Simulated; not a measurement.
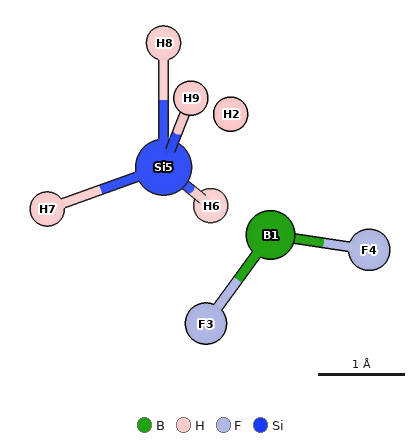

The structure as given in the input (ball-and-stick view, seen at a tilt; atoms are numbered from 1 in the order of the input). Bond lengths as drawn: B–F 1.32 Å and H–Si 1.46 to 1.59 Å.

## Geometry relaxation, with input and output: BSiH5F2

BSiH5F2, computed with RKS B3LYP-D4/def2-SVP.

The input holds or restrains some coordinates. It belongs to a series of runs on one base structure; here: pulled along the bonds that form and break, towards end A. Figures and captions count atoms from 1; the log counts them from 0 in places.

The input:
```yaml
crystal:
  periodic: [false, false, false]
  atoms:
    - { symbol: B, position_ang: [0.0, 0.0, 0.0] }
    - { symbol: H, position_ang: [0.0, 0.0, 1.54] }
    - { symbol: F, position_ang: [1.1431, 0.0, -0.66] }
    - { symbol: F, position_ang: [-1.1431, 0.0, -0.66] }
    - { symbol: Si, position_ang: [0.094, -2.1331, 0.7095] }
    - { symbol: H, position_ang: [-0.6959, -2.9783, -0.1812] }
    - { symbol: H, position_ang: [1.4817, -2.5871, 0.7061] }
    - { symbol: H, position_ang: [-0.4425, -2.2202, 2.0645] }
    - { symbol: H, position_ang: [0.0384, -0.8711, 1.6809] }
basis:
  gaussian: { orbitals: def2-SVP }
hamiltonian:
  xc: b3lyp
  dispersion: d4
relax:
  f_tol: 0.15
  max_steps: 25
  restrain:
    - { distance: [0, 4], at: 3.15, k: 30.0 }
    - { distance: [8, 1], at: 1.86, k: 30.0 }
    - { distance: [0, 1], at: 1.19, k: 30.0 }
    - { distance: [8, 4], at: 1.46, k: 30.0 }
```

Hardware: 2 threads of Arm Neoverse N1, 98 GiB of memory available, shared host.

Run as:
```bash
dft run input.yaml --threads 2 --pin off --max-ram 3072MiB --backend cpu --events-out ev --progress --plain --runs-dir out
```

Log:
```
The last accepted step is kept in [file] (removed where the run ends without a failure and the disk answers)
Engine: dft, aarch64-unknown-linux-gnu
Functional definition: B3LYP
  parameter a0 = 0.2
  parameter ax = 0.72
  parameter ac = 0.81
  exchange = (1 - a0 - ax)*slater_x + ax*b88_x + a0*exact_x
  correlation = (1 - ac)*vwn_rpa_c + ac*lyp_c
890 factors; integrals over basis functions are off by at most 4.8e-4 eV
mean field evaluation 1: about -14057.4678 eV, gradient 3.5e1 eV
mean field evaluation 2: about -14055.0812 eV, gradient 5.4e1 eV
mean field evaluation 4: about -14059.6490 eV, gradient 1.4e0 eV
mean field evaluation 8: about -14059.6967 eV, gradient 4.3e-2 eV
mean field evaluation 16: about -14059.6967 eV, gradient 2.4e-5 eV
mean field -14059.69667996 eV, -516.6843229839 hartree, gradient 2.4e-5 eV, S^2 0.000000; 0 other end points of the search recorded, 0 dependent functions left out
the calculation of the forces begins
reference -14059.69690720 eV, -516.6843313349 hartree; 21, 21 occupied and 64, 64 virtual orbitals, 890 factors
relax step   1: F+E_penalty+E_count = -14059.93553622 eV  Δ(F+E_penalty+E_count) = +0.000e0 eV  max|allowed force component| = 4.591e0 eV/Å  E_restraint = 28.56633130 eV  max|allowed force component, restraints' pulls added| = 3.349e1 eV/Å  Δτ_max = 0.0000 Å  (27 SCF iters, accepted)
  distance B 0 - Si 4 = 2.2500 Å
  distance H 8 - H 1 = 0.8833 Å
  distance B 0 - H 1 = 1.5400 Å
  distance H 8 - Si 4 = 1.5935 Å
these checks for a lower state are left out or cut short: starts, cluster_reference, orbital_swaps, neighbouring_geometries, increment
892 factors; integrals over basis functions are off by at most 8.2e-4 eV
mean field -14060.76839027 eV, -516.7237076115 hartree, gradient 7.3e-6 eV, S^2 0.000000; 0 other end points of the search recorded, 0 dependent functions left out
[... from here on the field's lines of each further geometry are left out, up to the last ...]
relax step   2: F+E_penalty+E_count = -14061.01135651 eV  Δ(F+E_penalty+E_count) = -1.076e0 eV  max|allowed force component| = 3.093e0 eV/Å  E_restraint = 13.56510550 eV  max|allowed force component, restraints' pulls added| = 2.191e1 eV/Å  Δτ_max = 0.1949 Å  (35 SCF iters, accepted)
relax step   3: F+E_penalty+E_count = -14061.94948919 eV  Δ(F+E_penalty+E_count) = -9.381e-1 eV  max|allowed force component| = 2.675e0 eV/Å  E_restraint = 3.58494832 eV  max|allowed force component, restraints' pulls added| = 1.141e1 eV/Å  Δτ_max = 0.1948 Å  (34 SCF iters, accepted)
relax step   4: F+E_penalty+E_count = -14062.93605936 eV  Δ(F+E_penalty+E_count) = -9.866e-1 eV  max|allowed force component| = 2.611e0 eV/Å  E_restraint = 0.38025816 eV  max|allowed force component, restraints' pulls added| = 4.096e0 eV/Å  Δτ_max = 0.1947 Å  (28 SCF iters, accepted)
relax step   5: F+E_penalty+E_count = -14063.99548080 eV  Δ(F+E_penalty+E_count) = -1.059e0 eV  max|allowed force component| = 2.023e0 eV/Å  E_restraint = 0.06625999 eV  max|allowed force component, restraints' pulls added| = 2.023e0 eV/Å  Δτ_max = 0.1949 Å  (27 SCF iters, accepted)
relax step   6: F+E_penalty+E_count = -14064.76430863 eV  Δ(F+E_penalty+E_count) = -7.688e-1 eV  max|allowed force component| = 1.297e0 eV/Å  E_restraint = 0.03180888 eV  max|allowed force component, restraints' pulls added| = 1.297e0 eV/Å  Δτ_max = 0.1980 Å  (28 SCF iters, accepted)
relax step   7: F+E_penalty+E_count = -14065.15813439 eV  Δ(F+E_penalty+E_count) = -3.938e-1 eV  max|allowed force component| = 5.843e-1 eV/Å  E_restraint = 0.01691840 eV  max|allowed force component, restraints' pulls added| = 6.509e-1 eV/Å  Δτ_max = 0.1949 Å  (27 SCF iters, accepted)
relax step   8: F+E_penalty+E_count = -14065.26204287 eV  Δ(F+E_penalty+E_count) = -1.039e-1 eV  max|allowed force component| = 5.081e-1 eV/Å  E_restraint = 0.00809271 eV  max|allowed force component, restraints' pulls added| = 1.501e-1 eV/Å  Δτ_max = 0.1897 Å  (27 SCF iters, accepted)
the calculation of the forces begins
reference -14065.07027908 eV, -516.8817991090 hartree; 21, 21 occupied and 64, 64 virtual orbitals, 890 factors
relax step   9: F+E_penalty+E_count = -14065.27171518 eV  Δ(F+E_penalty+E_count) = -9.672e-3 eV  max|allowed force component| = 5.229e-1 eV/Å  E_restraint = 0.00931776 eV  max|allowed force component, restraints' pulls added| = 8.444e-2 eV/Å  Δτ_max = 0.0993 Å  (27 SCF iters, accepted)
```

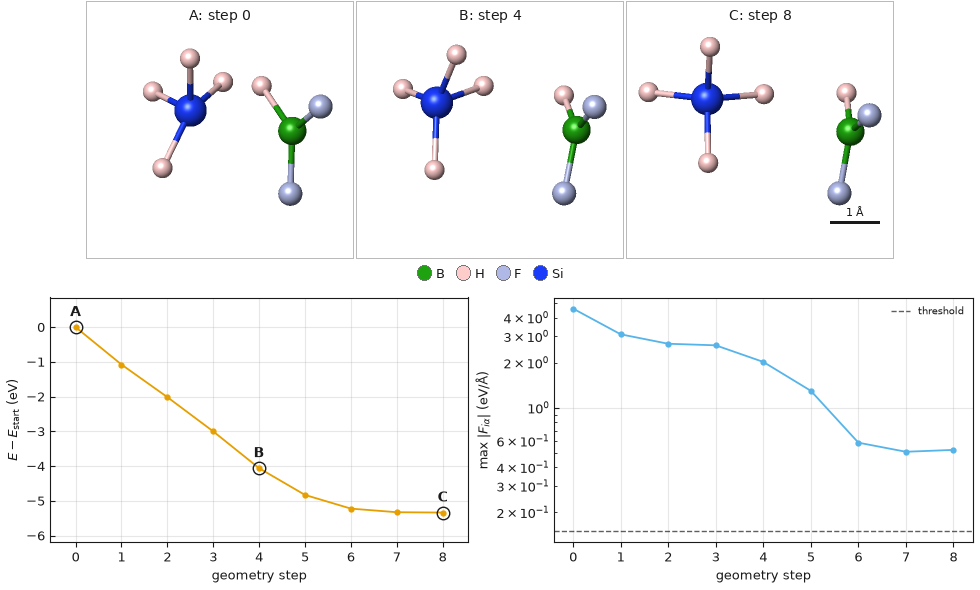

Frames of the restrained relaxation (ball-and-stick view, seen at a tilt) above the curves, on which the letters mark them (the first geometry is step 0 here and step 1 in the log).

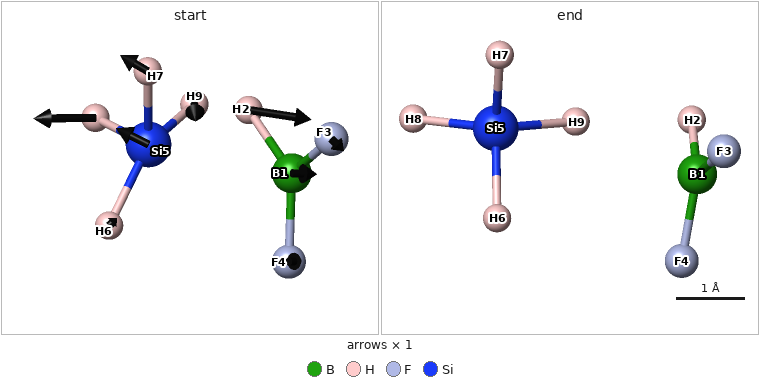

Before (left) and after (right) the restrained relaxation, at one scale (ball-and-stick view, seen at a tilt). The black arrows give the displacements, at true length. Over 8 geometry steps the energy falls by 5.336 eV. The largest force component goes from 4.6 to 0.52 eV/Å. The largest move after the best rigid fit is that of H8, 0.96 Å. Largest moves by element: H 0.96 Å, Si 0.54 Å, B 0.43 Å, F 0.33 Å. Among the contacts that change: B1–H2 1.540 → 1.191 Å, Si5–H9 1.594 → 1.476 Å, Si5–H6 1.460 → 1.489 Å. New bonds form: B1–H2 (1.54 → 1.19 Å). Among the angles that change: H8–Si5–H9 57.9° → 108.3°, H6–Si5–H9 144.2° → 108.4°, H7–Si5–H9 106.3° → 109.1°. (Atoms are counted from 1 in the order of the input.)

```
  distance B 0 - Si 4 = 3.1516 Å
  distance H 8 - H 1 = 1.8791 Å
  distance B 0 - H 1 = 1.1907 Å
  distance H 8 - Si 4 = 1.4759 Å
890 factors; integrals over basis functions are off by at most 9.1e-4 eV
mean field -14065.07003748 eV, -516.8817902305 hartree, gradient 6.4e-6 eV, S^2 0.000000; 1 other end points of the search recorded, 0 dependent functions left out
the calculation of the forces begins
reference -14065.07027908 eV, -516.8817991090 hartree; 21, 21 occupied and 64, 64 virtual orbitals, 890 factors
Total energy: -14065.27195677 eV, -516.8892106277 hartree
Atom 0 at    -0.026346     0.424818    -0.032999 Å, force    -0.071343     0.123714    -0.099977 eV/Å
Atom 1 at     0.121662     0.822907     1.079332 Å, force     0.023238     0.522910    -0.031544 eV/Å
Atom 2 at     1.009771     0.178700    -0.817094 Å, force     0.004866    -0.023307     0.000567 eV/Å
Atom 3 at    -1.233079     0.286689    -0.555091 Å, force     0.028053     0.027387     0.000156 eV/Å
Atom 4 at     0.122895    -2.510602     1.104490 Å, force     0.019886    -0.521948    -0.025564 eV/Å
Atom 5 at    -0.568999    -2.882239    -0.160055 Å, force     0.003026    -0.011070     0.005188 eV/Å
Atom 6 at     1.553425    -2.919253     1.044505 Å, force    -0.006268     0.010068     0.009014 eV/Å
Atom 7 at    -0.550292    -3.145353     2.271384 Å, force    -0.004410    -0.022241    -0.004725 eV/Å
Atom 8 at     0.046662    -1.045468     1.265326 Å, force     0.002953    -0.105514     0.146885 eV/Å
Dipole moment:     0.029139    -0.078173     0.225643 e Å
```

Trajectory as extended XYZ (Å, eV, eV/Å), 9 frames, from step=1 to step=9:
```
9
Properties=species:S:1:pos:R:3:forces:R:3 step=1 energy=-14059.93554
B     0.0000    0.0000    0.0000    0.1707  -4.3783   2.0318
H     0.0000    0.0000    1.5400    0.0221   4.5909  -0.3569
F     1.1431    0.0000   -0.6600    1.3876   1.7124  -0.0164
F    -1.1431    0.0000   -0.6600   -1.3280   1.4801   0.2610
Si    0.0940   -2.1331    0.7095    0.6518  -2.4218  -2.5769
H    -0.6959   -2.9783   -0.1812   -0.5927  -0.5516  -0.1293
H     1.4817   -2.5871    0.7061    0.5867  -0.4026   0.3089
H    -0.4425   -2.2202    2.0645   -0.2890  -0.4270   1.3482
H     0.0384   -0.8711    1.6809   -0.6091   0.3978  -0.8705
9
Properties=species:S:1:pos:R:3:forces:R:3 step=2 energy=-14061.01136
B    -0.0029    0.1155    0.0186    0.1876  -0.1464   3.0930
H    -0.0056    0.1747    1.4537   -0.0906   3.0409  -2.9775
F     1.1480    0.0166   -0.6542   -0.0137   0.5057   0.1410
F    -1.1499    0.0146   -0.6531   -0.0962   0.3128   0.2325
Si    0.1036   -2.2776    0.7520    0.6875  -0.7978   0.6701
H    -0.7056   -2.9914   -0.1870   -0.9083  -0.0537  -0.6525
H     1.4958   -2.5966    0.7096    1.0262  -0.6008   0.1664
H    -0.4473   -2.2278    2.0834   -0.6569  -1.8917   1.8309
H     0.0396   -1.0180    1.6768   -0.1356  -0.3690  -2.5039
9
Properties=species:S:1:pos:R:3:forces:R:3 step=3 energy=-14061.94949
B    -0.0069    0.2868    0.0517    0.1733  -1.9950   0.4005
H    -0.0111    0.3261    1.3312   -0.0392   2.0007  -2.0488
F     1.1359    0.0114   -0.6464   -0.9485   1.0744   0.7036
F    -1.1406    0.0073   -0.6459    0.7720   0.9474   0.7077
Si    0.1155   -2.4001    0.8191    0.2136  -0.3273   0.5792
H    -0.7155   -2.9829   -0.1953   -0.7125   0.2644  -0.6902
H     1.5103   -2.6037    0.7108    1.3330  -0.6592   0.0908
H    -0.4588   -2.2626    2.1113   -1.0075  -2.6747   2.2878
H     0.0469   -1.1720    1.6634    0.2159   1.3693  -2.0306
9
Properties=species:S:1:pos:R:3:forces:R:3 step=4 energy=-14062.93606
B    -0.0115    0.3605    0.0498    0.1971  -2.6110  -1.8029
H    -0.0158    0.4914    1.2285   -0.0245   1.4754  -0.1340
F     1.1259    0.0560   -0.6520   -1.1032   1.1117   0.9165
F    -1.1368    0.0487   -0.6524    0.9029   1.0443   0.8643
Si    0.1220   -2.5327    0.9066   -0.0691   0.2790   0.2333
H    -0.7289   -2.9560   -0.2132   -0.1975   0.3392  -0.1410
H     1.5450   -2.6297    0.7166    0.8115  -0.6958   0.1175
H    -0.4950   -2.3949    2.1947   -0.7282  -2.5335   1.7079
H     0.0709   -1.2331    1.6211    0.2108   1.5906  -1.7616
9
Properties=species:S:1:pos:R:3:forces:R:3 step=5 energy=-14063.99548
B    -0.0132    0.3601    0.0268    0.1482  -1.4554  -0.6062
H    -0.0204    0.6215    1.2037   -0.0096   0.9604  -0.5883
F     1.1241    0.1028   -0.6557   -0.7593   0.6523   0.5925
F    -1.1402    0.0938   -0.6570    0.5953   0.6100   0.5299
Si    0.1228   -2.5881    0.9668   -0.2154   1.1610   0.3558
H    -0.7277   -2.9340   -0.2027    0.0232   0.1229   0.1440
H     1.5640   -2.6823    0.7359    0.3800  -0.7570   0.1685
H    -0.5209   -2.5690    2.2785   -0.2432  -2.0228   0.8206
H     0.0871   -1.1946    1.5037    0.0808   0.7285  -1.4169
9
Properties=species:S:1:pos:R:3:forces:R:3 step=6 energy=-14064.76431
B    -0.0145    0.3762    0.0151    0.0814  -0.6803   0.0040
H    -0.0219    0.7258    1.1665   -0.0039   0.7109  -0.4411
F     1.1198    0.1455   -0.6479   -0.2948   0.3405   0.1900
F    -1.1413    0.1348   -0.6492    0.1948   0.3112   0.1581
Si    0.1198   -2.5767    1.0112   -0.1484   1.0298   0.3909
H    -0.7182   -2.9371   -0.1706    0.0681   0.0075   0.1989
H     1.5715   -2.7690    0.7679   -0.0205  -0.5875   0.2221
H    -0.5247   -2.7579    2.3375    0.1236  -1.2971   0.1000
H     0.0852   -1.1313    1.3693   -0.0003   0.1650  -0.8229
9
Properties=species:S:1:pos:R:3:forces:R:3 step=7 energy=-14065.15813
B    -0.0154    0.4035   -0.0017    0.0172  -0.0938   0.1235
H    -0.0195    0.7925    1.1275   -0.0052   0.5843  -0.1369
F     1.1150    0.2076   -0.6607    0.0305   0.0916  -0.0545
F    -1.1435    0.1938   -0.6569   -0.0673   0.0832  -0.0565
Si    0.1157   -2.5449    1.0548   -0.0417   0.1203   0.3941
H    -0.7065   -2.9480   -0.1244    0.0370   0.0197   0.1402
H     1.5612   -2.8677    0.8204   -0.2521  -0.2310   0.2117
H    -0.5031   -2.9489    2.3702    0.2918  -0.4719  -0.3552
H     0.0719   -1.0778    1.2705   -0.0103  -0.1023  -0.2664
9
Properties=species:S:1:pos:R:3:forces:R:3 step=8 energy=-14065.26204
B    -0.0310    0.4310   -0.0184   -0.0087   0.0517  -0.2459
H     0.0344    0.8251    1.1056   -0.0105   0.5081  -0.0822
F     1.0589    0.2274   -0.7459   -0.0794   0.0497   0.0903
F    -1.1969    0.2561   -0.6224    0.0792   0.0500   0.0980
Si    0.1235   -2.5166    1.0928    0.0044  -0.4485  -0.0873
H    -0.6403   -2.9116   -0.1192   -0.0173  -0.0025  -0.0356
H     1.5314   -2.9644    0.9809    0.1241  -0.0270  -0.0155
H    -0.4988   -3.0887    2.3063   -0.0980  -0.1028   0.1501
H     0.0945   -1.0482    1.2200    0.0061  -0.0787   0.1280
9
Properties=species:S:1:pos:R:3:forces:R:3 step=9 energy=-14065.27172
B    -0.0263    0.4248   -0.0330   -0.0713   0.1237  -0.1000
H     0.1217    0.8229    1.0793    0.0232   0.5229  -0.0315
F     1.0098    0.1787   -0.8171    0.0049  -0.0233   0.0006
F    -1.2331    0.2867   -0.5551    0.0281   0.0274   0.0002
Si    0.1229   -2.5106    1.1045    0.0199  -0.5219  -0.0256
H    -0.5690   -2.8822   -0.1601    0.0030  -0.0111   0.0052
H     1.5534   -2.9193    1.0445   -0.0063   0.0101   0.0090
H    -0.5503   -3.1454    2.2714   -0.0044  -0.0222  -0.0047
H     0.0467   -1.0455    1.2653    0.0030  -0.1055   0.1469
```

Results in brief:

| quantity | value |
| --- | --- |
| outcome | converged under the restraints of the input |
| total energy | −14065.2720 eV |
| mean-field energy | −14065.0703 eV |
| largest force (length of the vector) at the end, held atoms and coordinates included | 0.524 eV/Å |
| wall time | 29 s (CPU time 55 s) |
| peak memory | 0.16 GiB |
